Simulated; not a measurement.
# Calculations on WH8SO

Part 1: Relaxation

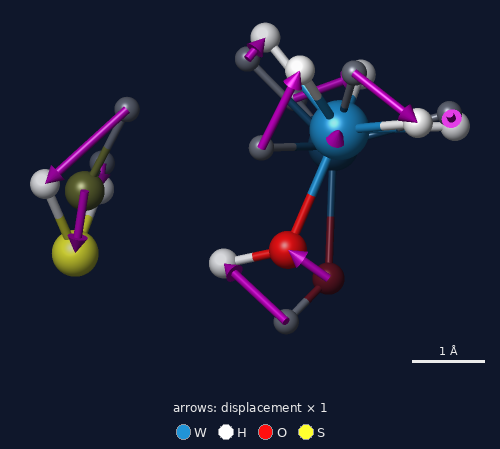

A relaxation of WH8SO. The starting structure is drawn faded, the final one solid; purple arrows show the displacements, at their true length. The two geometries are superimposed by the best rigid fit.

The picture is a ball-and-stick view, seen at a tilt.

The run was meant to prepare an end point of a later path (reaction) calculation, from a guessed geometry; whether the relaxed structure still is that end point isn't judged here.

Computed with RKS PBE0-D4/def2-SVP.

Input file:
```yaml
crystal:
  periodic: [false, false, false]
  atoms:
    - { symbol: W, position_ang: [0.065297, -0.417451, -0.144855] }
    - { symbol: H, position_ang: [0.002923, 0.181932, 1.456294] }
    - { symbol: H, position_ang: [1.367925, -0.888522, 0.85692] }
    - { symbol: H, position_ang: [-0.730319, 1.005545, 0.133522] }
    - { symbol: H, position_ang: [-1.502428, -0.435032, 0.462015] }
    - { symbol: H, position_ang: [-0.864277, -1.791205, -0.52351] }
    - { symbol: O, position_ang: [0.552665, 0.365376, -1.764033] }
    - { symbol: H, position_ang: [0.527216, 1.27765, -2.079298] }
    - { symbol: S, position_ang: [2.164022, 2.303321, 0.980077] }
    - { symbol: H, position_ang: [3.084132, 1.390691, 1.359493] }
    - { symbol: H, position_ang: [1.158543, 1.636194, 1.651975] }
basis:
  gaussian: { orbitals: def2-SVP }
hamiltonian:
  xc: pbe0
  dispersion: d4
relax:
  f_tol: 0.03
  max_steps: 50
output:
  orbitals: {}
```

Run as
```bash
dft run input.yaml --threads 2 --pin off --max-ram 3072MiB --backend cpu --events-out ev --progress --plain --runs-dir out
```

Question: Atoms of which element are displaced furthest, and by how much?

Answer: Hydrogen: up to 1.55 Å, against 0.93 Å for sulfur.

Question: Describe the change and its energy.

Answer: H11 moves most after the best rigid fit: 1.55 Å. Largest moves by element: H 1.55 Å, S 0.93 Å, O 0.70 Å, W 0.42 Å. Among the contacts that change: W1–H11 2.940 → 4.226 Å, W1–H4 1.654 → 1.692 Å, W1–O7 1.863 → 1.831 Å, S9–H11 1.381 → 1.351 Å. Among the angles between lasting bonds that change: H2–W1–H5 68.4° → 120.2°, H3–W1–H6 108.9° → 64.6°, H4–W1–O7 84.9° → 113.5°. After 41 accepted moves (44 points after the start) the energy has fallen by 47.5 kJ/mol. Largest force component: 0.48 eV/Å at the start, 0.028 eV/Å at the end. The line search rejected the trial steps at points 14, 23, 30 of the run, counted from 0. The forces were under the threshold at step 32 (counted from 0), but the run went on from there.

Part 2: Relaxation

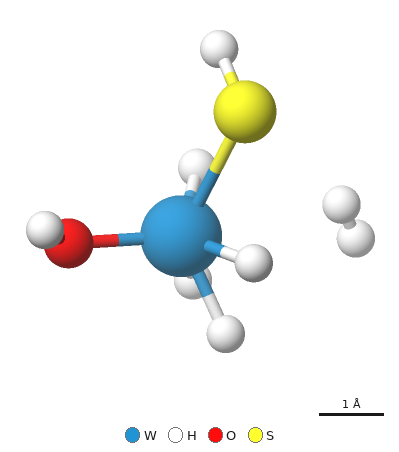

WH8SO, before the relaxation. A ball-and-stick model, seen at a tilt.

The run was meant to prepare an end point of a later path (reaction) calculation, from a guessed geometry; whether the relaxed structure still is that end point isn't judged here.

Computed with an electronic-structure code, RKS PBE0-D4/def2-SVP.

The input:
```yaml
crystal:
  periodic: [false, false, false]
  atoms:
    - { symbol: W, position_ang: [0.305042, 0.239428, -0.291579] }
    - { symbol: H, position_ang: [-0.154639, 0.002572, 2.578855] }
    - { symbol: H, position_ang: [1.512897, -0.614118, 0.500676] }
    - { symbol: H, position_ang: [-0.575391, 1.519172, 0.355095] }
    - { symbol: H, position_ang: [-1.296734, -0.054023, 0.150628] }
    - { symbol: H, position_ang: [-0.110366, -1.311416, 0.234835] }
    - { symbol: O, position_ang: [0.500623, 0.221834, -2.121126] }
    - { symbol: H, position_ang: [0.618942, 0.991789, -2.696456] }
    - { symbol: S, position_ang: [1.758115, 1.89559, 0.663671] }
    - { symbol: H, position_ang: [2.946466, 1.255804, 0.69326] }
    - { symbol: H, position_ang: [0.320744, 0.481867, 2.320741] }
basis:
  gaussian: { orbitals: def2-SVP }
hamiltonian:
  xc: pbe0
  dispersion: d4
relax:
  f_tol: 0.03
  max_steps: 50
```

Launched with:
```bash
dft run input.yaml --threads 2 --pin off --max-ram 3072MiB --backend cpu --events-out ev --progress --plain --runs-dir out
```

Where does the relaxation end?

Answer. The atom that moves furthest after the best rigid fit is H2 (0.88 Å). Largest moves by element: H 0.88 Å, W 0.26 Å, O 0.23 Å, S 0.16 Å. Some distances before and after: W1–H2 2.917 → 1.961 Å, W1–H11 2.624 → 1.961 Å, H2–H11 0.723 → 0.822 Å, W1–S9 2.401 → 2.394 Å. New bonds form, among them: W1–H11 (2.62 → 1.96 Å), W1–H2 (2.92 → 1.96 Å). Among the angles between lasting bonds that change: W1–O7–H8 126.6° → 145.0°, H6–W1–S9 131.1° → 139.8°, H5–W1–S9 126.2° → 133.8°. The energy falls by 8.13 kcal/mol in 15 accepted moves (18 points after the start). The largest force component goes from 1.2 to 0.027 eV/Å. The line search rejected the trial steps at points 6, 13, 17 of the run, counted from 0. Cost: 86 s on 2 threads of Intel(R) Xeon(R) Platinum 8175M CPU @ 2.50GHz (Skylake/Cascade Lake) (shared host), peak memory 0.24 GiB.

Final geometry:

```xyz
11

W     0.3455    0.3188   -0.0493
H     0.2902   -0.1825    1.8459
H     1.5081   -0.5748    0.7807
H    -0.5140    1.6045    0.6281
H    -1.2924    0.0168    0.2342
H    -0.1394   -1.2644    0.3142
O     0.4862    0.2461   -1.8892
H     0.4738    0.7613   -2.7000
S     1.8819    1.9833    0.7241
H     3.0450    1.2911    0.6869
H    -0.2592    0.4284    1.8132
```

The end point in the same view:

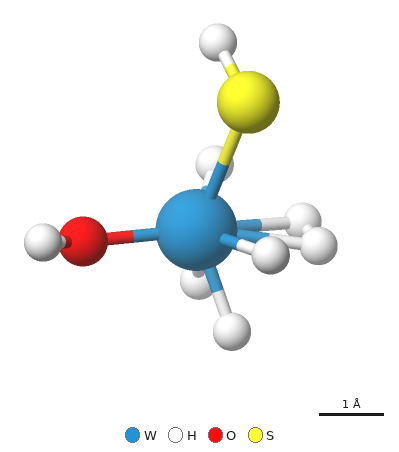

Limits of the set-up: the start holds two separate molecules, 2.4 Å apart at their closest, whose relative position is a soft coordinate.

Part 3: Path

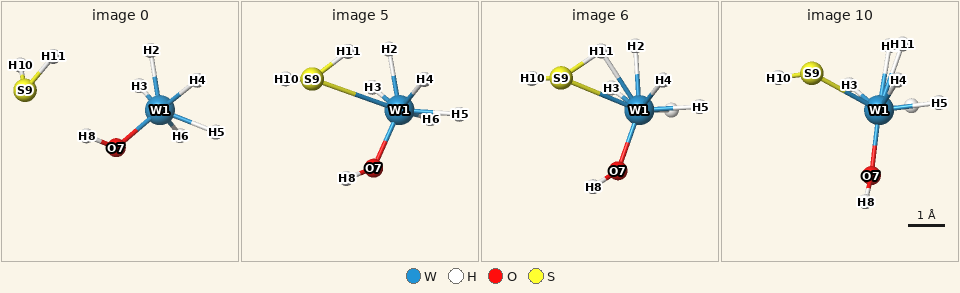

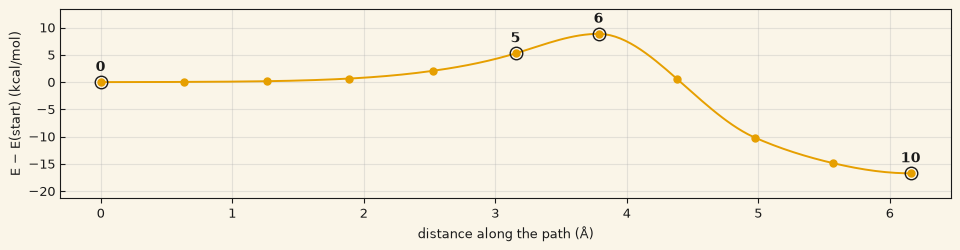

NEB run on WH8SO, made up at the start of WH6O and H₂S. Images are numbered from 0 (start) to 10 (end). Style: ball-and-stick. Shown at a tilt.

These are results of RKS PBE0-D4/def2-SVP, not measurements. Settings: 9 movable images; climbing image; force threshold 0.05 eV/Å; iteration limit 29; starting path through a guess of the saddle point.

Describe the mechanism and the energy profile.

The highest point, image 6, lies 8.8 kcal/mol above the start and 25.6 kcal/mol above the end; the end is at −16.7 kcal/mol relative to the start. Breaking: S9–H11 (1.35 → 1.54 at the top → 2.86 Å). Forming: H2–H11 (3.71 → 1.13 at the top → 0.82 Å), W1–H11 (4.23 → 2.04 at the top → 1.96 Å), W1–S9 (4.32 → 2.68 at the top → 2.39 Å). The band converged in 23 iterations. The largest component of the band force went from 8.6 to 0.033 eV/Å. The climbing image converged on the top of the path. Its vibrational analysis gives one imaginary mode (373i cm⁻¹), as a transition state must have.

Limits of the set-up: the start holds two separate molecules, 2.3 Å apart at their closest, whose relative position is a soft coordinate.
